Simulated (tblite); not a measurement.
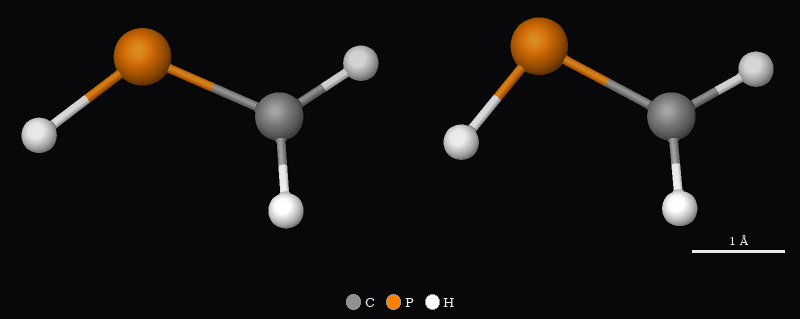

Two geometries of CH3P, drawn at one scale. One is the start of a relaxation, the other its converged end. Style: ball-and-stick. Shown at a tilt.

Computed with GFN2-xTB geometry optimisation, gas phase (tblite). 

Q: Which of the two is the end point?

A: The right one is the relaxed one. The energy falls by 7.04 kcal/mol in 15 geometry steps. The largest move after the best rigid fit is that of an H atom, 0.25 Å. By element the largest moves are H 0.25 Å, P 0.13 Å, C 0.09 Å. Some distances before and after: H–P 1.456 → 1.408 Å, C–H 1.101 → 1.077 Å, C–P 1.653 → 1.663 Å. Bond angles that change, for instance: C–P–H 115.9° → 97.8°, P–C–H 118.9° → 124.5°, H–C–H 121.0° → 115.9°. Cost: 0.02 s on 1 thread of Intel(R) Xeon(R) 6975P-C, with other jobs on the host.
